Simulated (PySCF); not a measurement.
Run report: C₅H₄F₂O, excited-state calculation

System: C₅H₄F₂O.
Method: TDA PBE0/def2-SVPD, vertical, gas phase, core orbitals frozen in the response (PySCF 2.14.0).

The geometry comes from this level: GFN2-xTB. It belongs to a series of runs on one base structure; here: PBE0/def2-SVPD; 3 states, TDA.

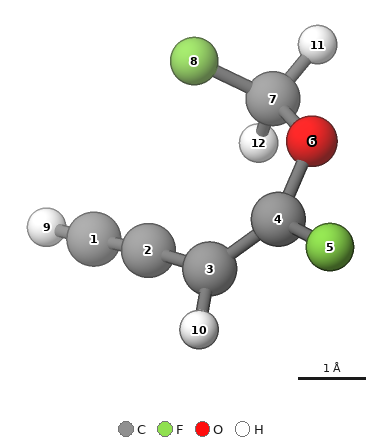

The structure (ball-and-stick view, seen at a tilt; atoms are numbered from 1 in the order of the input). Bond lengths as drawn: C–C 1.20 to 1.41 Å, C–F 1.34 to 1.37 Å, C–H 1.05 to 1.10 Å and C–O 1.36 to 1.38 Å.

Input:
```
{"job": {"kind": "uv", "xc": "PBE0", "basis": "def2-SVPD", "nstates": 3, "ntriplets": 2, "tda": true}, "charge": 0, "multiplicity": 1}
C     -1.722768    -1.405106    -0.843098
C     -1.388103    -0.370520    -0.332935
C     -1.083577     0.865848     0.265652
C      0.120662     1.316974     0.610366
F      0.227042     2.529985     1.169581
O      1.368699     0.787254     0.541131
C      1.552798    -0.479081     0.037742
F      1.392115    -0.496329    -1.319092
H     -1.985933    -2.311721    -1.299147
H     -1.921043     1.523810     0.450971
H      2.595091    -0.748931     0.243559
H      0.846216    -1.212870     0.449244
```

The first line tells a small driver script what to run in PySCF; the rest is the geometry in Å.

Run on 1 CPU thread, shared host.

Launch command:
```bash
OMP_NUM_THREADS=1 python <driver script> task.json out
```

Log:
```
coarse grid: 11168 points
cycle   1  E = -466.7182942593  dE =  1.340e+00  |g| = 7.968e-01  |ddm| = 9.728e+00
cycle   2  E = -466.5661320965  dE =  1.522e-01  |g| = 1.179e+00  |ddm| = 2.694e+00
cycle   3  E = -466.8398970234  dE = -2.738e-01  |g| = 1.465e-01  |ddm| = 1.531e+00
cycle   4  E = -466.8436257990  dE = -3.729e-03  |g| = 9.095e-02  |ddm| = 2.771e-01
cycle   5  E = -466.8455170834  dE = -1.891e-03  |g| = 2.303e-02  |ddm| = 1.350e-01
cycle   6  E = -466.8456222345  dE = -1.052e-04  |g| = 9.462e-03  |ddm| = 5.310e-02
cycle   7  E = -466.8456416948  dE = -1.946e-05  |g| = 2.266e-03  |ddm| = 1.576e-02
cycle   8  E = -466.8456429616  dE = -1.267e-06  |g| = 2.995e-04  |ddm| = 3.819e-03
final grid: 111944 points
cycle   9  E = -466.9170933367  dE = -3.836e-05  |g| = 9.203e-03  |ddm| = 1.249e-01
cycle  10  E = -466.9170763276  dE =  1.701e-05  |g| = 1.346e-02  |ddm| = 2.854e-02
cycle  11  E = -466.9171096839  dE = -3.336e-05  |g| = 1.460e-03  |ddm| = 1.376e-02
cycle  12  E = -466.9171101404  dE = -4.565e-07  |g| = 4.938e-04  |ddm| = 2.884e-03
cycle  13  E = -466.9171101907  dE = -5.026e-08  |g| = 1.664e-04  |ddm| = 8.179e-04
cycle  14  E = -466.9171101962  dE = -5.451e-09  |g| = 8.263e-05  |ddm| = 3.199e-04
cycle  15  E = -466.9171101978  dE = -1.611e-09  |g| = 1.842e-05  |ddm| = 1.263e-04
cycle  16  E = -466.9171101978  dE = -7.867e-11  |g| = 3.534e-06  |ddm| = 4.071e-05
```

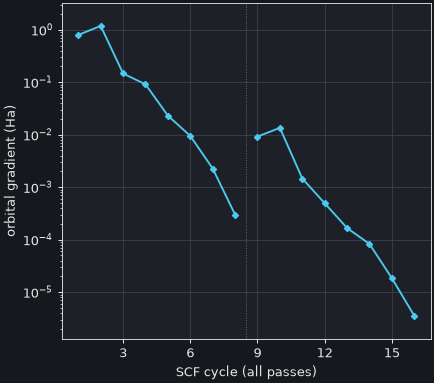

Convergence of the self-consistent field: orbital gradient against the SCF cycle. The dotted line marks the change from a coarse to the final integration grid. The first 8 cycles use a coarse grid, the final grid takes over at cycle 9, and the field converges after 16 cycles in all.

```
converged SCF energy = -466.9171101978

Static polarisability (au): isotropic 65.797, principal 43.936 62.783 90.671

Singlet excitations
state   eV       nm        f      main configurations
  1   5.6954    217.7   0.01893   H->L+1 0.56, H-1->L 0.28
  2   5.8426    212.2   0.09266   H-1->L 0.30, H->L+1 0.30, H->L 0.27
  3   5.9330    209.0   0.16966   H->L 0.41, H-1->L 0.39, H-1->L+1 0.09

Triplet excitations (Tamm-Dancoff, eV): 3.5718 5.2126
```

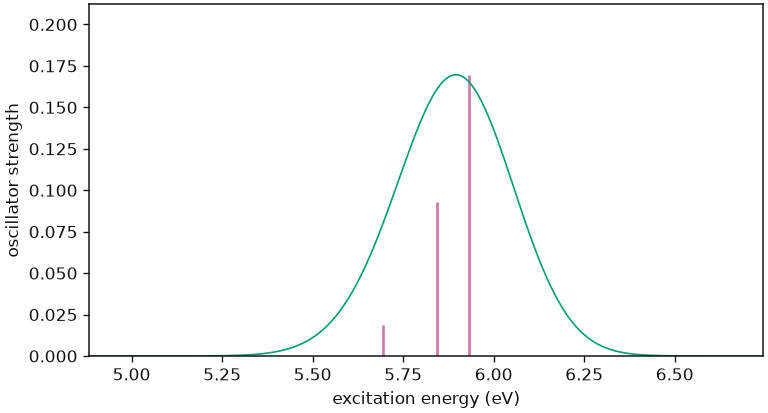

Computed excitations as sticks (degenerate states added up, dark ones marked on the axis), with a Gaussian envelope of 0.35 eV full width at half maximum, scaled to the tallest. Of the 3 states the lowest lies at 5.70 eV (f = 0.019); the strongest line is at 5.93 eV, or 209 nm (f = 0.170).

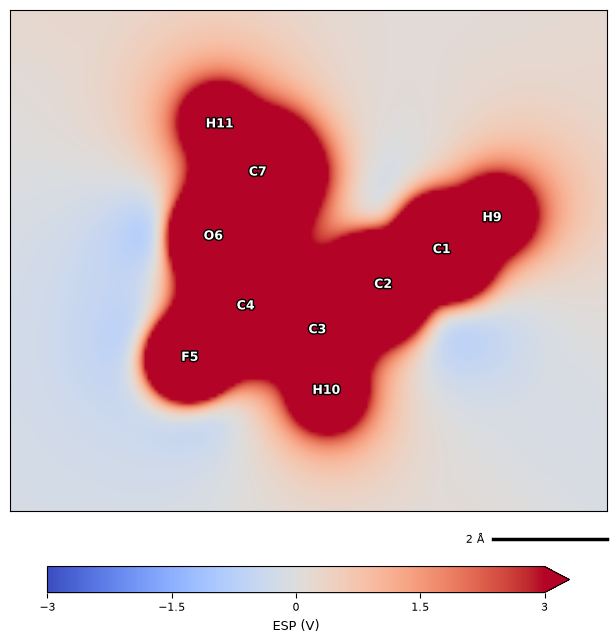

Electrostatic potential on the plane of atoms C3, C4 and O6.

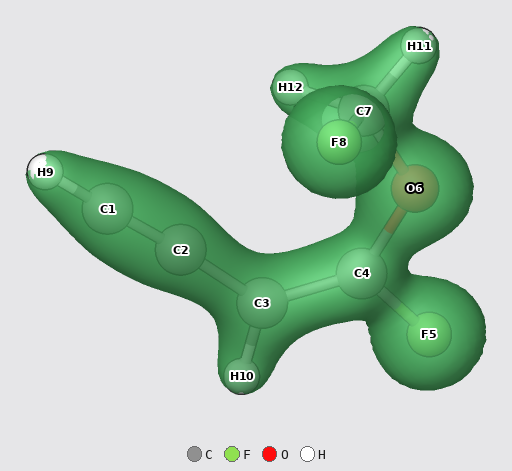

Isosurface of the electron density at 1 e/Å³ (green), seen at a tilt. At this value the surface is in one piece. On the grid the lowest density along these lines, outside the cores, is 2.7 e/Å³ (C–C, 1.20 Å), 1.8 e/Å³ (C–F, 1.34 Å), 2 e/Å³ (C–O, 1.36 Å) and 2 e/Å³ (C–H, 1.05 Å).

Key numbers:

```csv
quantity,value
outcome,converged
total energy,−466.917110 hartree
HOMO,−6.97 eV
LUMO,−0.73 eV
dipole moment,1.85 D
mean polarisability,65.80 a.u.
lowest singlet excitation,5.70 eV
wall time,25 s
peak memory,0.8 GiB
```

Notes:

Settings noted for this run: PBE0/def2-SVPD; 3 states, TDA.

Hardware used: one thread of Intel Xeon Platinum 8488C. The machine was shared with other jobs.
